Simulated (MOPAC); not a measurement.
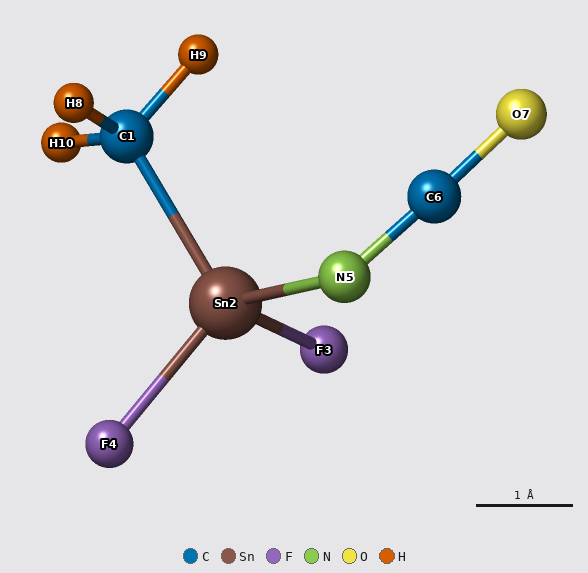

**Figure 1.** The input geometry (ball-and-stick view, seen at a tilt; atoms are numbered from 1 in the order of the input). Sticks mark near contacts. Bond lengths as drawn: C–H 1.09 to 1.15 Å, C–N 1.26 Å, C–O 1.25 Å, C–Sn 2.06 Å, F–Sn 1.90 to 1.94 Å and N–Sn 2.05 Å.

Run report: C2H3F2NOSn, excited-state calculation

The run: excited-state calculation of C2H3F2NOSn, SMILES [CH3][Sn]([F])([F])[N]=C=O. Method and program: PM3, closed shell, COSMO solvent thf (MOPAC 23.2.5).

The atoms were displaced at random from an optimised geometry.

**Output**
```
MOPAC v23.2.5
PM3 CALCULATION RESULTS

 *  PM3        - The PM3 Hamiltonian to be used
 *  C.I.=(N,M) - 2 DOUBLY FILLED LEVELS USED IN A C.I. INVOLVING 4 M.O.'S
 *  EPS=7.43   - USE COSMO IMPLICIT SOLVATION MODEL
 *  N**2=1.974 - USED IN COSMO-CI
 *  1SCF       - DO 1 SCF AND THEN STOP
 *  THREADS=1  - MULTI-THREADING NOT USED
 *  AUX        - OUTPUT AUXILIARY INFORMATION
 *  MECI       - M.E.C.I. WORKING TO BE PRINTED
1SCF EPS=7.43 MECI N**2=1.974 C.I.=(4,2) PM3 AUX(PRECISION=9) THREADS=1
 C2H3F2NOSn excited

   ATOM   CHEMICAL          X               Y               Z
  NUMBER   SYMBOL      (ANGSTROMS)     (ANGSTROMS)     (ANGSTROMS)

     1       C         -1.22504000  *  -0.63492000  *  -0.68139000  *
     2      Sn          0.59246000  *  -0.72804000  *   0.29141000  *
     3       F          1.97444000  *  -0.89723000  *  -1.00534000  *
     4       F          0.69149000  *  -2.27334000  *   1.46502000  *
     5       N          0.89218000  *   0.96847000  *   1.40846000  *
     6       C          0.96425000  *   2.09868000  *   0.86278000  *
     7       O          1.00938000  *   3.20732000  *   0.28186000  *
     8       H         -2.04243000  *  -0.47062000  *   0.02423000  *
     9       H         -1.26579000  *   0.31543000  *  -1.32435000  *
    10       H         -1.45586000  *  -1.50807000  *  -1.31146000  *

          CARTESIAN COORDINATES

    NO.       ATOM           X           Y           Z

     1         C         -1.2250     -0.6349     -0.6814
     2        Sn          0.5925     -0.7280      0.2914
     3         F          1.9744     -0.8972     -1.0053
     4         F          0.6915     -2.2733      1.4650
     5         N          0.8922      0.9685      1.4085
     6         C          0.9643      2.0987      0.8628
     7         O          1.0094      3.2073      0.2819
     8         H         -2.0424     -0.4706      0.0242
     9         H         -1.2658      0.3154     -1.3244
    10         H         -1.4559     -1.5081     -1.3115

           Empirical Formula: C2 H3 N O Sn F2  =    10 atoms

      MOLECULAR POINT GROUP   :   C1

      RHF CALCULATION, NO. OF DOUBLY OCCUPIED LEVELS = 20

 -------------------------------------------------------------------------------
 1SCF EPS=7.43 MECI N**2=1.974 C.I.=(4,2) PM3 AUX(PRECISION=9) THREADS=1
 C2H3F2NOSn excited

     1SCF WAS SPECIFIED, SO BFGS WAS NOT USED
     SCF FIELD WAS ACHIEVED

                              PM3 CALCULATION

          FINAL HEAT OF FORMATION =       -133.11414 KCAL/MOL =    -556.94954 KJ/MOL
          VAN DER WAALS AREA      =        150.17 SQUARE ANGSTROMS

          DIELECTRIC ENERGY       =         -0.38732 EV
          COSMO AREA              =        150.17 SQUARE ANGSTROMS
          COSMO VOLUME            =        142.70 CUBIC ANGSTROMS

          IONIZATION POTENTIAL    =         11.067131 EV          STATE:   1 SINGLET A
          HOMO LUMO ENERGIES (EV) =        -11.067 -2.147
          NO. OF FILLED LEVELS    =         20
          MOLECULAR WEIGHT        =        213.7386         POINT GROUP:  C1

          MOLECULAR DIMENSIONS (Angstroms)

            Atom       Atom       Distance
            O     7    F     4     5.61592
            H     8    F     3     4.16851
            H    10    N     5     3.65835

          SCF CALCULATIONS        =          2

          WALL-CLOCK TIME         =      0.020 SECONDS
          COMPUTATION TIME        =      0.020 SECONDS

   ATOM   CHEMICAL          X               Y               Z
  NUMBER   SYMBOL      (ANGSTROMS)     (ANGSTROMS)     (ANGSTROMS)

     1       C         -1.22504000  *  -0.63492000  *  -0.68139000  *
     2      Sn          0.59246000  *  -0.72804000  *   0.29141000  *
     3       F          1.97444000  *  -0.89723000  *  -1.00534000  *
     4       F          0.69149000  *  -2.27334000  *   1.46502000  *
     5       N          0.89218000  *   0.96847000  *   1.40846000  *
     6       C          0.96425000  *   2.09868000  *   0.86278000  *
     7       O          1.00938000  *   3.20732000  *   0.28186000  *
     8       H         -2.04243000  *  -0.47062000  *   0.02423000  *
     9       H         -1.26579000  *   0.31543000  *  -1.32435000  *
    10       H         -1.45586000  *  -1.50807000  *  -1.31146000  *

                             CARTESIAN COORDINATES

   1    C       -1.225040000    -0.634920000    -0.681390000
   2   Sn        0.592460000    -0.728040000     0.291410000
   3    F        1.974440000    -0.897230000    -1.005340000
   4    F        0.691490000    -2.273340000     1.465020000
   5    N        0.892180000     0.968470000     1.408460000
   6    C        0.964250000     2.098680000     0.862780000
   7    O        1.009380000     3.207320000     0.281860000
   8    H       -2.042430000    -0.470620000     0.024230000
   9    H       -1.265790000     0.315430000    -1.324350000
  10    H       -1.455860000    -1.508070000    -1.311460000

           Empirical Formula: C2 H3 N O Sn F2  =    10 atoms

      MOLECULAR POINT GROUP   :   C1

                  EIGENVALUES
 -36.82363 -30.59758 -29.36662 -21.31464 -20.72046 -19.24194 -17.75727 -16.74450
 -16.22144 -16.14651 -15.72961 -15.64724 -15.62067 -15.54848 -15.20738 -14.43874
 -14.00428 -12.82505 -11.26565 -11.06713  -2.14718  -0.23745   0.23620   0.52272
   0.88841   1.04355   2.24619   3.37743   3.77532   3.78534   7.11150

              NET ATOMIC CHARGES AND DIPOLE CONTRIBUTIONS

  ATOM NO.   TYPE          CHARGE      No. of ELECS.   s-Pop       p-Pop
    1          C          -0.448831        4.4488     1.20925     3.23958
    2         Sn           1.388884        2.6111     0.99725     1.61387
    3          F          -0.408622        7.4086     1.68867     5.71995
    4          F          -0.405139        7.4051     1.69966     5.70548
    5          N          -0.526286        5.5263     1.65703     3.86925
    6          C           0.410608        3.5894     1.25192     2.33748
    7          O          -0.307255        6.3073     1.88319     4.42407
    8          H           0.094238        0.9058     0.90576
    9          H           0.096121        0.9039     0.90388
   10          H           0.106283        0.8937     0.89372
 DIPOLE           X         Y         Z       TOTAL
 POINT-CHG.    -2.723    -1.183    -1.009     3.136
 HYBRID        -0.039     0.592    -0.313     0.671
 SUM           -2.762    -0.591    -1.323     3.119

          ATOMIC ORBITAL ELECTRON POPULATIONS

     Atom    s        px        py        pz
    1  C   1.20925   1.07929   1.07664   1.08366
    2 Sn   0.99725   0.58227   0.51490   0.51670
    3  F   1.68867   1.88330   1.96567   1.87098
    4  F   1.69966   1.97346   1.83319   1.89883
    5  N   1.65703   1.50744   1.03772   1.32409
    6  C   1.25192   0.74642   0.87262   0.71844
    7  O   1.88319   1.71212   1.22093   1.49102
    8  H   0.90576
    9  H   0.90388
   10  H   0.89372

          MULTI-ELECTRON CONFIGURATION INTERACTION CALCULATION

          COMPONENT OF SPIN  =  0.0

           NO OF CONFIGURATIONS CONSIDERED = 36

 CONFIGURATIONS CONSIDERED IN C.I.
 M.O. NUMBER :        19  20  21  22
          ENERGY

              1        1   1   0   0
          0.0000       1   1   0   0

              2        1   1   0   0
          3.5451       1   0   1   0

              3        1   1   0   0
          5.8781       1   0   0   1

              4        1   1   0   0
          3.8501       0   1   1   0

              5        1   1   0   0
          6.1759       0   1   0   1

              6        1   1   0   0
         11.9325       0   0   1   1

              7        1   0   1   0
          3.5451       1   1   0   0

              8        1   0   1   0
         10.5977       1   0   1   0

              9        1   0   1   0
         12.5765       1   0   0   1

             10        1   0   1   0
         10.6964       0   1   1   0

             11        1   0   1   0
         12.6680       0   1   0   1

             12        1   0   1   0
         21.9321       0   0   1   1

             13        1   0   0   1
          5.8781       1   1   0   0

             14        1   0   0   1
         12.5765       1   0   1   0

             15        1   0   0   1
         15.1745       1   0   0   1

             16        1   0   0   1
         12.7537       0   1   1   0

             17        1   0   0   1
         15.3445       0   1   0   1

             18        1   0   0   1
         24.2545       0   0   1   1

             19        0   1   1   0
          3.8501       1   1   0   0

             20        0   1   1   0
         10.6964       1   0   1   0

             21        0   1   1   0
         12.7537       1   0   0   1

             22        0   1   1   0
         11.7511       0   1   1   0

             23        0   1   1   0
         13.8013       0   1   0   1

             24        0   1   1   0
         22.8591       0   0   1   1

             25        0   1   0   1
          6.1759       1   1   0   0

             26        0   1   0   1
         12.6680       1   0   1   0

             27        0   1   0   1
         15.3445       1   0   0   1

             28        0   1   0   1
         13.8013       0   1   1   0

             29        0   1   0   1
         16.4706       0   1   0   1

             30        0   1   0   1
         25.1742       0   0   1   1

             31        0   0   1   1
         11.9325       1   1   0   0

             32        0   0   1   1
         21.9321       1   0   1   0

             33        0   0   1   1
         24.2545       1   0   0   1

             34        0   0   1   1
         22.8591       0   1   1   0

             35        0   0   1   1
         25.1742       0   1   0   1

             36        0   0   1   1
         37.3853       0   0   1   1

  STATE       ENERGY (EV)        Q.N.  SPIN   SYMMETRY              POLARIZATION
         ABSOLUTE     RELATIVE                                X           Y           Z

    1+   -0.019618    0.000000     1+  SINGLET     A
    2     2.814910    2.834528     1   TRIPLET     A
    3     3.017351    3.036969     2   SINGLET     A         0.0057      0.0000      0.0028
    4     3.099291    3.118910     2   TRIPLET     A
    5     3.782026    3.801645     3   SINGLET     A         0.0446      0.7121      0.0184
    6     5.429964    5.449583     3   TRIPLET     A
    7     5.632860    5.652478     4   SINGLET     A         0.0762      0.0498      0.0103
    8     5.752464    5.772083     4   TRIPLET     A
    9     5.896284    5.915903     5   SINGLET     A         0.0026      0.0697      0.0390
   10     8.153965    8.173584     5   TRIPLET     A
   11     8.393176    8.412794     6   SINGLET     A         0.0000      0.0011      0.0000
   12     8.691245    8.710863     7   SINGLET     A         0.0007      0.0034      0.0004
   13     9.352203    9.371822     8   SINGLET     A         0.0008      0.0138      0.0004
   14    10.183125   10.202744     1   QUINTET     A
   15    10.489879   10.509498     6   TRIPLET     A
   16    10.591193   10.610811     7   TRIPLET     A
   17    10.876895   10.896513     9   SINGLET     A         0.0003      0.0008      0.0001
   18    10.871624   10.891243     8   TRIPLET     A
   19    10.934586   10.954204    10   SINGLET     A         0.0029      0.0004      0.0000
   20    10.926700   10.946319     9   TRIPLET     A
   21    11.268571   11.288190    11   SINGLET     A         0.0011      0.0009      0.0005
   22    11.794557   11.814175    10   TRIPLET     A
   23    12.109377   12.128996    12   SINGLET     A         0.0000      0.0003      0.0001
   24    15.710774   15.730393    13   SINGLET     A         0.0000      0.0001      0.0000
   25    15.891943   15.911562    11   TRIPLET     A
   26    16.349156   16.368775    14   SINGLET     A         0.0000      0.0000      0.0000
   27    17.534647   17.554266    15   SINGLET     A
   28    17.969669   17.989287    12   TRIPLET     A
   29    18.013408   18.033026    16   SINGLET     A
   30    18.775114   18.794733    13   TRIPLET     A
   31    19.054857   19.074476    17   SINGLET     A
   32    23.435770   23.455389    14   TRIPLET     A
   33    23.687405   23.707024    18   SINGLET     A
   34    24.617796   24.637414    15   TRIPLET     A
   35    24.949519   24.969137    19   SINGLET     A
   36    34.210929   34.230548    20   SINGLET     A
           The "+" symbol indicates the root used.

 *                    *
 * JOB ENDED NORMALLY *
 *                    *

 TOTAL JOB TIME:             0.04 SECONDS

 == MOPAC DONE ==
```

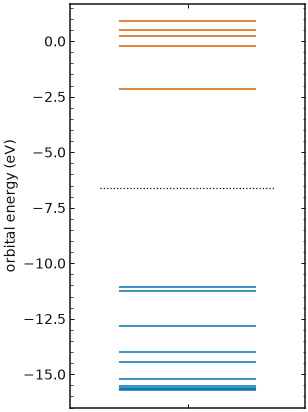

**Figure 2.** Orbital energies near the frontier; the dotted line parts filled from empty levels, and levels within 0.02 eV of each other stand side by side. Highest filled −11.07 eV, lowest empty −2.15 eV, 8.92 eV apart.

This output came from the following input.

**Input (job.mop)**
```
1SCF EPS=7.43 MECI N**2=1.974 C.I.=(4,2) PM3 AUX(PRECISION=9) THREADS=1
C2H3F2NOSn excited

C  -1.22504 1 -0.63492 1 -0.68139 1
Sn  0.59246 1 -0.72804 1  0.29141 1
F   1.97444 1 -0.89723 1 -1.00534 1
F   0.69149 1 -2.27334 1  1.46502 1
N   0.89218 1  0.96847 1  1.40846 1
C   0.96425 1  2.09868 1  0.86278 1
O   1.00938 1  3.20732 1  0.28186 1
H  -2.04243 1 -0.47062 1  0.02423 1
H  -1.26579 1  0.31543 1 -1.32435 1
H  -1.45586 1 -1.50807 1 -1.31146 1
```

**File mol.xyz**
```
10
C2H3F2NOSn excited
C     -1.225044    -0.634917    -0.681385
Sn     0.592456    -0.728037     0.291411
F      1.974442    -0.897229    -1.005340
F      0.691491    -2.273338     1.465017
N      0.892181     0.968470     1.408457
C      0.964246     2.098683     0.862779
O      1.009376     3.207322     0.281862
H     -2.042428    -0.470624     0.024230
H     -1.265792     0.315430    -1.324355
H     -1.455862    -1.508074    -1.311463
```

Launched with:
```bash
obabel mol.xyz -omop -xk "1SCF EPS=7.43 MECI N**2=1.974 C.I.=(4,2) PM3 AUX(PRECISION=9) THREADS=1" -O job.mop
mopac job.mop
```

**Key numbers**

| quantity | value |
| --- | --- |
| outcome | converged |
| heat of formation | −133.11 kcal/mol |
| basis functions | 31 |
| HOMO | −11.07 eV |
| LUMO | −2.15 eV |
| dipole moment | 3.12 D |
| hardware | 1 thread of Arm Neoverse N1, 98 GiB of memory available, shared host |
| peak memory | 0.072 GiB |

**Remarks**

MOPAC's energies along a path are heats of formation.
